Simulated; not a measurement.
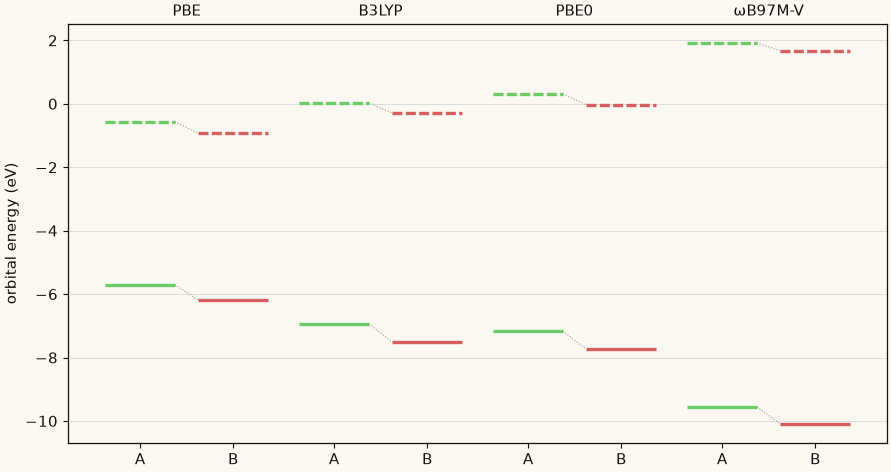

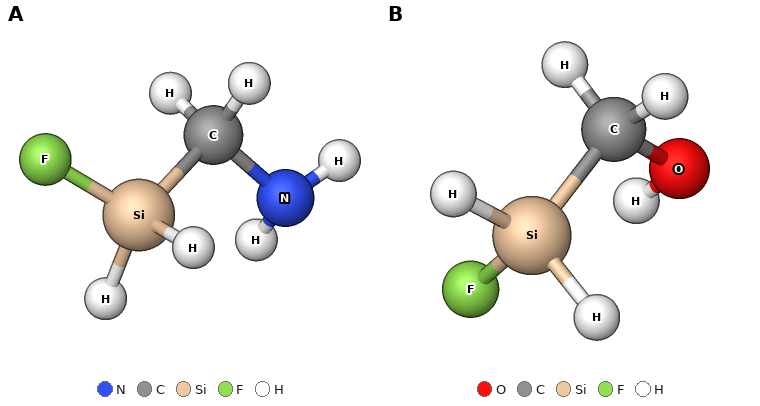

One change: A, CH₆FNSi (SMILES NC[SiH2]F), becomes B, CH₅FOSi (SMILES OC[SiH2]F). NH₂ on C is replaced by OH. HOMO (solid) and LUMO (dashed) computed in def2-TZVPP at PBE0-D4/def2-TZVP geometries, both minima by their frequencies, gas phase. Empty levels above zero depend strongly on the basis.

What does the change do to HOMO and LUMO?

Answer. PBE: the HOMO falls by 0.49 eV, the LUMO falls by 0.36 eV, and the separation goes from 5.13 to 5.26 eV. B3LYP: the HOMO falls by 0.57 eV, the LUMO falls by 0.33 eV, and the separation goes from 6.98 to 7.22 eV. PBE0: the HOMO falls by 0.57 eV, the LUMO falls by 0.34 eV, and the separation goes from 7.48 to 7.71 eV. ωB97M-V: the HOMO falls by 0.53 eV, the LUMO falls by 0.25 eV, and the separation goes from 11.47 to 11.76 eV.

Do the functionals agree on the effect?

Answer. They agree on the direction for both levels; the HOMO shift lies between −0.57 and −0.49 eV and the LUMO shift between −0.36 and −0.25 eV, while the separations themselves differ by up to 6.5 eV between functionals.

Note: one conformer of each flexible molecule.
